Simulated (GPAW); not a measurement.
Consider wurtzite (ZnO)1-x(CdO)x, x = 0.875.

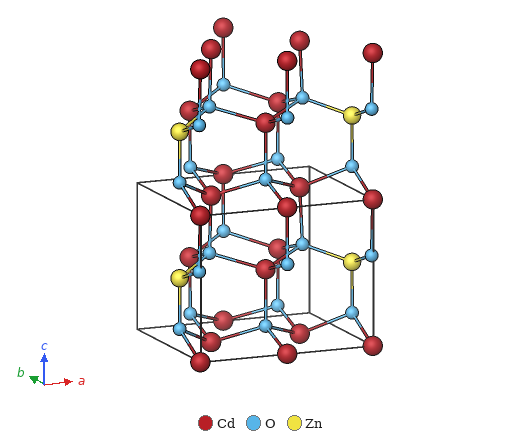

The structure (cadmium red, oxygen blue, zinc yellow). 1×1×2 cells are drawn. Some periodic images of atoms are drawn too.

```xyz
16
Lattice="7.2175 0.0000 0.0000 0.0000 6.2505 0.0000 0.0000 0.0000 5.7784" Properties=species:S:1:pos:R:3 pbc="T T T"
Cd    7.2100    0.0530    5.7727
O     7.2113    2.0788    0.8780
Zn    7.2117    2.0817    2.8820
O     7.2146    0.1777    3.5368
Cd    1.7499    3.0978    5.7742
O     1.7771    5.1978    0.6704
Cd    1.7499    5.1957    2.9036
O     1.6540    3.0465    3.5273
Cd    3.6038    6.2442    0.0167
O     3.6024    2.1045    0.6732
Cd    3.6008    2.1009    2.9118
O     3.6055    6.2218    3.5548
Cd    5.4546    3.0930    5.7723
O     5.4279    5.1924    0.6734
Cd    5.4603    5.1993    2.9065
O     5.5498    3.0470    3.5267
```

Absorber: atom 2, with 1 Zn at 2.00 Å and 3 Cd at 2.21 Å (distorted tetrahedral). Method: GPAW, PBE, excited-electron core hole (neutral cell), 16-atom cell with 5.8 Å between holes, 4×4×4 k points, dipole transitions, Gaussian full width 0.9 eV up to 4 eV, rising linearly to 3.5 eV at 25 eV.

Question: What does the O K edge look like?

Main maxima up to 24 eV above the zero (height): 4.7 eV (2.80), 7.1 eV (1.02), 9.4 eV (1.13) and 20.8 eV (1.26). A K edge sees empty p states on the absorber. The total-energy difference is 537.51 eV. One term is added: -8.91 eV, since the hole is spin-paired here and a spin-polarised one costs that much less in the free atom (computed apart). The photon energy is then 528.60 eV. The functional leaves an error of a few eV in such absolute values.

The O K spectrum (energy from the lowest empty level; intensity scaled to a mean of 1 over the first 20 eV):

```tsv
E (eV)	isotropic	ε ∥ x	ε ∥ y	ε ∥ z
-2.0	0.00	0.00	0.00	0.00
-0.5	0.04	0.05	0.04	0.04
1.0	0.74	0.79	0.66	0.76
2.5	1.28	1.47	1.30	1.06
4.0	2.13	2.11	2.11	2.18
5.5	1.63	1.49	1.54	1.86
7.0	1.01	0.73	0.87	1.44
8.5	0.99	1.08	0.93	0.97
10.0	1.04	1.09	1.14	0.89
11.5	0.53	0.47	0.43	0.71
13.0	0.36	0.26	0.27	0.56
14.5	0.43	0.35	0.41	0.54
16.0	0.73	0.70	0.73	0.78
17.5	0.95	1.00	0.98	0.86
19.0	1.13	1.29	1.22	0.89
20.5	1.26	1.33	1.30	1.15
22.0	1.20	1.15	1.19	1.25
23.5	0.93	0.93	0.95	0.91
25.0	0.67	0.69	0.69	0.64
26.5	0.62	0.61	0.61	0.64
28.0	0.74	0.71	0.72	0.78
29.5	0.88	0.85	0.87	0.92
```

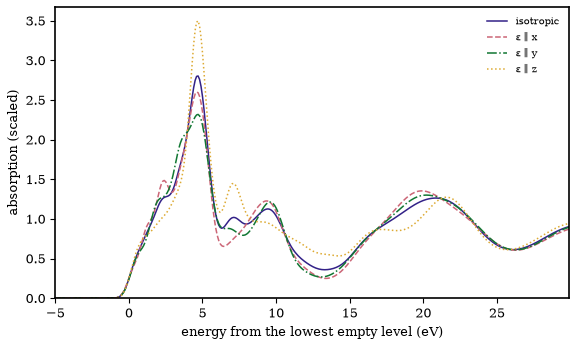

The O K edge.

The cell shows no gap over 0.35 eV; the host's own band filling, the defect's levels or the functional may be the cause. The holes are only 5.8 Å apart, so the shape is probably not converged with cell size; no larger cell was run here. The mesh is coarse (0.27 Å⁻¹ between points), so small maxima may be mesh ripples. Lifetime broadening is put in by hand, and intensities beyond about 20 eV depend on it and on the partial waves.

Wall times of the underlying runs (GPAW, PBE, ZnCd7O8, 16 atoms, k-mesh 3×3×3, cutoff 500 eV), all on 4 MPI ranks of Intel Xeon Platinum 8488C (Sapphire Rapids), shared host:

| run | spectrum's k-mesh | empty bands | core hole | wall time |
| --- | --- | --- | --- | --- |
| SCF | – | – | – | 45 s |
| core-level spectrum | 4×4×4 | 134 | XCH | 4.2 min |

[Banner, clock and machine lines of the logs are left out without a mark of their own.]

[Logs are printed without paths, hosts, clocks, repeated set-up lines and the standing remarks that a program may print on its own settings, such as how far it seeks lower states.]

[Hosts, paths, dates, database ids (printed as entryN), source tags and the programs' standing remarks are cut or masked in the printed files.]

[Lists of maxima count a maximum above −3 eV only where it reaches 4 % of the highest in the window and stands out from its surroundings by 2 % of it (1.5 % where it reaches 55 %); shoulders and weaker maxima are passed over, and of the rest the first, up to two pre-edge ones and the few strongest are named.]
